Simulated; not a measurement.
Geometry relaxation, with input and output: CH$_{6}$FNSSi (part 2 of 2)

Continued. System: CH$_{6}$FNSSi. Method: RKS PBE0-D4/def2-TZVP. The geometry: PBE-D4/def2-SVP start.

Geometry of the input (Å):
```
N  0.3279  1.3776  0.6658
Si -0.8793  0.1920  0.2082
C  0.0889  -1.3280  -0.4483
F  0.6410  -1.9832  0.6691
S  1.3438  -0.7940  -1.6415
H  0.8140  1.2675  1.5599
H  0.1352  2.3656  0.4872
H  -1.7191  0.8064  -0.8739
H  -1.7506  -0.2740  1.3466
H  -0.5553  -2.0557  -0.9902
H  1.6189  0.3689  -0.9624
```

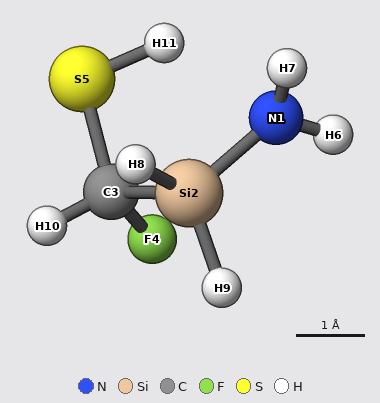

Figure 1. The geometry at step 12 of the log (ball-and-stick view, seen at a tilt; atoms are numbered from 1 in the order of the input).

**Trajectory as extended XYZ, continued**
```
11
Properties=species:S:1:pos:R:3:forces:R:3 step=5 energy=-24045.58906
N     0.2816    1.3970    0.7208   -0.0345   0.0147   0.0173
Si   -0.8523    0.2055    0.2221   -0.0078  -0.0002  -0.0027
C     0.0909   -1.3025   -0.4446   -0.0220  -0.0122   0.0137
F     0.6576   -1.9905    0.6341    0.0013  -0.0028   0.0082
S     1.3127   -0.8365   -1.6566    0.0235   0.0073  -0.0340
H     0.7527    1.3069    1.6072    0.0044   0.0144  -0.0185
H     0.1131    2.3639    0.4949    0.0248  -0.0310   0.0024
H    -1.6694    0.7839   -0.8727    0.0033   0.0031   0.0045
H    -1.7259   -0.2910    1.3211    0.0080   0.0025  -0.0034
H    -0.5793   -2.0028   -0.9538    0.0030   0.0007   0.0006
H     1.6836    0.3092   -1.0522   -0.0040   0.0035   0.0119
11
Properties=species:S:1:pos:R:3:forces:R:3 step=6 energy=-24045.58973
N     0.2724    1.3966    0.7295   -0.0137   0.0600   0.0052
Si   -0.8544    0.2034    0.2258   -0.0102  -0.0079  -0.0074
C     0.0906   -1.3022   -0.4454   -0.0397  -0.0269   0.0107
F     0.6599   -1.9933    0.6303   -0.0060   0.0042  -0.0059
S     1.3096   -0.8310   -1.6582    0.0257   0.0172  -0.0166
H     0.7504    1.3159    1.6126   -0.0059   0.0086  -0.0157
H     0.1306    2.3608    0.4740    0.0194  -0.0647   0.0154
H    -1.6695    0.7834   -0.8701    0.0025  -0.0028   0.0101
H    -1.7277   -0.2989    1.3225    0.0135   0.0097  -0.0053
H    -0.5809   -2.0011   -0.9560    0.0185   0.0076   0.0090
H     1.6842    0.3093   -1.0447   -0.0041  -0.0052   0.0003
11
Properties=species:S:1:pos:R:3:forces:R:3 step=7 energy=-24045.59012
N     0.2657    1.3962    0.7354   -0.0031   0.0788  -0.0153
Si   -0.8558    0.2008    0.2282   -0.0088  -0.0005   0.0015
C     0.0885   -1.3036   -0.4476   -0.0141  -0.0080   0.0128
F     0.6578   -1.9975    0.6262   -0.0069   0.0022  -0.0102
S     1.3097   -0.8239   -1.6566    0.0133   0.0032  -0.0104
H     0.7472    1.3250    1.6168   -0.0111  -0.0018  -0.0069
H     0.1476    2.3561    0.4536    0.0115  -0.0780   0.0191
H    -1.6728    0.7815   -0.8655    0.0007  -0.0023   0.0046
H    -1.7254   -0.3023    1.3268    0.0106   0.0042  -0.0010
H    -0.5807   -2.0018   -0.9618    0.0153   0.0097   0.0034
H     1.6836    0.3124   -1.0352   -0.0073  -0.0074   0.0025
11
Properties=species:S:1:pos:R:3:forces:R:3 step=8 energy=-24045.59029
N     0.2673    1.3991    0.7321   -0.0301  -0.0051  -0.0208
Si   -0.8535    0.2004    0.2308   -0.0055  -0.0182  -0.0074
C     0.0866   -1.3038   -0.4514   -0.0254   0.0029   0.0002
F     0.6447   -2.0064    0.6221    0.0083  -0.0078  -0.0078
S     1.3161   -0.8229   -1.6508    0.0176   0.0038  -0.0119
H     0.7347    1.3399    1.6208    0.0183  -0.0007   0.0308
H     0.1554    2.3530    0.4342    0.0039   0.0031  -0.0012
H    -1.6799    0.7811   -0.8558   -0.0020  -0.0071   0.0037
H    -1.7081   -0.3140    1.3355    0.0021   0.0275   0.0051
H    -0.5835   -1.9950   -0.9736    0.0112   0.0059   0.0068
H     1.6855    0.3116   -1.0235    0.0015  -0.0044   0.0024
11
Properties=species:S:1:pos:R:3:forces:R:3 step=9 energy=-24045.59073
N     0.2620    1.3992    0.7335   -0.0111   0.0285  -0.0226
Si   -0.8549    0.1969    0.2353    0.0022   0.0020  -0.0069
C     0.0853   -1.3035   -0.4561   -0.0150  -0.0144   0.0014
F     0.6394   -2.0167    0.6122    0.0079  -0.0061  -0.0050
S     1.3205   -0.8167   -1.6487   -0.0048   0.0112   0.0095
H     0.7245    1.3530    1.6256    0.0093   0.0006   0.0218
H     0.1683    2.3468    0.4098    0.0071  -0.0135   0.0085
H    -1.6887    0.7741   -0.8472   -0.0041  -0.0077  -0.0016
H    -1.7000   -0.3100    1.3502    0.0028   0.0023  -0.0040
H    -0.5836   -1.9893   -0.9864    0.0015   0.0007   0.0013
H     1.6925    0.3093   -1.0078    0.0042  -0.0036  -0.0024
11
Properties=species:S:1:pos:R:3:forces:R:3 step=10 energy=-24045.59097
N     0.2568    1.4037    0.7362   -0.0049   0.0747  -0.0341
Si   -0.8532    0.1942    0.2406   -0.0060   0.0036   0.0071
C     0.0815   -1.3052   -0.4619    0.0208  -0.0060   0.0160
F     0.6326   -2.0339    0.5974   -0.0037   0.0015  -0.0142
S     1.3213   -0.8067   -1.6461   -0.0046   0.0090   0.0119
H     0.7084    1.3764    1.6352   -0.0125   0.0021  -0.0106
H     0.1872    2.3422    0.3777    0.0132  -0.0757   0.0362
H    -1.6999    0.7614   -0.8374    0.0033   0.0004  -0.0023
H    -1.6851   -0.3110    1.3655    0.0034  -0.0040  -0.0018
H    -0.5878   -1.9823   -1.0025   -0.0048   0.0056  -0.0004
H     1.7037    0.3041   -0.9844   -0.0042  -0.0113  -0.0079
11
Properties=species:S:1:pos:R:3:forces:R:3 step=11 energy=-24045.59111
N     0.2573    1.4046    0.7355   -0.0037   0.0493  -0.0121
Si   -0.8522    0.1935    0.2426    0.0032   0.0054   0.0006
C     0.0815   -1.3053   -0.4627    0.0111  -0.0109   0.0156
F     0.6309   -2.0401    0.5932   -0.0053   0.0067  -0.0166
S     1.3214   -0.8052   -1.6458   -0.0027   0.0090   0.0101
H     0.6996    1.3839    1.6394   -0.0106   0.0037  -0.0161
H     0.1913    2.3401    0.3699    0.0107  -0.0501   0.0270
H    -1.7005    0.7587   -0.8353   -0.0003  -0.0030   0.0002
H    -1.6800   -0.3119    1.3705    0.0023  -0.0013  -0.0029
H    -0.5903   -1.9781   -1.0060   -0.0008   0.0021   0.0001
H     1.7065    0.3028   -0.9810   -0.0039  -0.0108  -0.0059
11
Properties=species:S:1:pos:R:3:forces:R:3 step=12 energy=-24045.59122
N     0.2576    1.4073    0.7355   -0.0031   0.0038   0.0091
Si   -0.8496    0.1932    0.2444    0.0000   0.0001   0.0030
C     0.0814   -1.3060   -0.4640    0.0011  -0.0134   0.0112
F     0.6292   -2.0488    0.5865   -0.0067   0.0113  -0.0144
S     1.3208   -0.8038   -1.6463    0.0037   0.0092   0.0052
H     0.6867    1.3954    1.6459   -0.0065   0.0023  -0.0176
H     0.1972    2.3386    0.3611    0.0066  -0.0079   0.0064
H    -1.7027    0.7534   -0.8324    0.0019  -0.0018   0.0001
H    -1.6721   -0.3121    1.3759    0.0014   0.0007  -0.0002
H    -0.5937   -1.9730   -1.0106    0.0014   0.0017   0.0024
H     1.7105    0.2989   -0.9758    0.0002  -0.0061  -0.0052
11
Properties=species:S:1:pos:R:3:forces:R:3 step=13 energy=-24045.59127
N     0.2559    1.4083    0.7360   -0.0057   0.0080   0.0085
Si   -0.8497    0.1921    0.2469    0.0079   0.0009  -0.0021
C     0.0803   -1.3059   -0.4656   -0.0001  -0.0086   0.0093
F     0.6271   -2.0540    0.5810   -0.0037   0.0066  -0.0071
S     1.3206   -0.7998   -1.6456    0.0028   0.0040   0.0009
H     0.6784    1.4036    1.6494   -0.0049   0.0026  -0.0151
H     0.2056    2.3353    0.3497    0.0054  -0.0112   0.0076
H    -1.7057    0.7484   -0.8297   -0.0015   0.0001   0.0025
H    -1.6667   -0.3129    1.3824    0.0003   0.0012  -0.0013
H    -0.5957   -1.9693   -1.0154    0.0027   0.0016  -0.0007
H     1.7152    0.2971   -0.9687   -0.0031  -0.0052  -0.0026
11
Properties=species:S:1:pos:R:3:forces:R:3 step=14 energy=-24045.59129
N     0.2533    1.4094    0.7380   -0.0058   0.0234  -0.0033
Si   -0.8493    0.1910    0.2486    0.0055   0.0048   0.0023
C     0.0799   -1.3062   -0.4671   -0.0021  -0.0042  -0.0015
F     0.6253   -2.0589    0.5760   -0.0008   0.0022   0.0011
S     1.3212   -0.7972   -1.6452   -0.0003   0.0044   0.0019
H     0.6690    1.4122    1.6543   -0.0028   0.0021  -0.0119
H     0.2164    2.3315    0.3379    0.0040  -0.0274   0.0147
H    -1.7096    0.7448   -0.8257    0.0001  -0.0007  -0.0008
H    -1.6617   -0.3135    1.3875    0.0015  -0.0012  -0.0010
H    -0.5966   -1.9663   -1.0202    0.0008   0.0003   0.0000
H     1.7175    0.2960   -0.9635   -0.0001  -0.0035  -0.0015
11
Properties=species:S:1:pos:R:3:forces:R:3 step=15 energy=-24045.59131
N     0.2516    1.4103    0.7388   -0.0065   0.0163  -0.0057
Si   -0.8495    0.1911    0.2489    0.0049   0.0008   0.0031
C     0.0793   -1.3060   -0.4676   -0.0007   0.0044  -0.0035
F     0.6251   -2.0590    0.5749    0.0012  -0.0021   0.0028
S     1.3202   -0.7957   -1.6457    0.0019  -0.0011  -0.0001
H     0.6672    1.4143    1.6550   -0.0014   0.0011  -0.0061
H     0.2196    2.3308    0.3350    0.0025  -0.0212   0.0103
H    -1.7110    0.7435   -0.8253   -0.0002   0.0006   0.0004
H    -1.6598   -0.3150    1.3885   -0.0006   0.0017  -0.0001
H    -0.5972   -1.9657   -1.0211    0.0004   0.0006  -0.0003
H     1.7199    0.2943   -0.9611   -0.0017  -0.0010  -0.0010
11
Properties=species:S:1:pos:R:3:forces:R:3 step=16 energy=-24045.59133
N     0.2502    1.4106    0.7398   -0.0052   0.0006  -0.0040
Si   -0.8498    0.1910    0.2493    0.0026   0.0024  -0.0010
C     0.0794   -1.3057   -0.4677   -0.0009   0.0048  -0.0037
F     0.6251   -2.0586    0.5748    0.0029  -0.0049   0.0045
S     1.3204   -0.7957   -1.6458   -0.0006  -0.0012   0.0005
H     0.6671    1.4146    1.6551    0.0017  -0.0002   0.0026
H     0.2215    2.3298    0.3342    0.0005  -0.0027   0.0006
H    -1.7110    0.7430   -0.8252   -0.0006   0.0013   0.0006
H    -1.6603   -0.3149    1.3888    0.0004  -0.0003  -0.0002
H    -0.5970   -1.9655   -1.0214   -0.0003  -0.0003   0.0000
H     1.7199    0.2945   -0.9616   -0.0004   0.0005   0.0002
11
Properties=species:S:1:pos:R:3:forces:R:3 step=17 energy=-24045.59132 accepted=F
N     0.2481    1.4108    0.7409    0.0025   0.0011   0.0017
Si   -0.8500    0.1907    0.2493   -0.0065   0.0098   0.0032
C     0.0795   -1.3052   -0.4675    0.0047  -0.0120  -0.0044
F     0.6255   -2.0587    0.5750   -0.0026   0.0041  -0.0018
S     1.3205   -0.7958   -1.6458   -0.0004   0.0023   0.0019
H     0.6668    1.4148    1.6554    0.0002   0.0006  -0.0005
H     0.2236    2.3287    0.3323    0.0001   0.0010   0.0005
H    -1.7115    0.7442   -0.8247    0.0024  -0.0047   0.0016
H    -1.6602   -0.3162    1.3884   -0.0001  -0.0001  -0.0004
H    -0.5970   -1.9650   -1.0209    0.0000  -0.0009  -0.0009
H     1.7200    0.2947   -0.9620   -0.0002  -0.0011  -0.0008
11
Properties=species:S:1:pos:R:3:forces:R:3 step=18 energy=-24045.59133
N     0.2489    1.4110    0.7404   -0.0007   0.0006  -0.0012
Si   -0.8499    0.1909    0.2494   -0.0005  -0.0003   0.0001
C     0.0794   -1.3056   -0.4677   -0.0015   0.0003  -0.0001
F     0.6250   -2.0590    0.5748    0.0002  -0.0006   0.0001
S     1.3205   -0.7956   -1.6455    0.0011   0.0001  -0.0004
H     0.6677    1.4146    1.6549    0.0001   0.0006   0.0001
H     0.2225    2.3295    0.3331    0.0006  -0.0009   0.0009
H    -1.7114    0.7430   -0.8249    0.0001   0.0005   0.0002
H    -1.6603   -0.3153    1.3888    0.0004  -0.0004  -0.0003
H    -0.5970   -1.9652   -1.0216    0.0005   0.0001   0.0008
H     1.7198    0.2947   -0.9613   -0.0003   0.0000  -0.0001
```

Run time: the PBE0-D4/def2-TZVP relaxation behind this (11 atoms in its input) took 34 s (wall time) on 4 threads of Intel Xeon 6975P-C. Launch command: `dft run in.yaml --threads 4 --pin off --events-out ev --progress --plain --max-ram 10444MiB`. The host was shared with other jobs. The program was a development build.
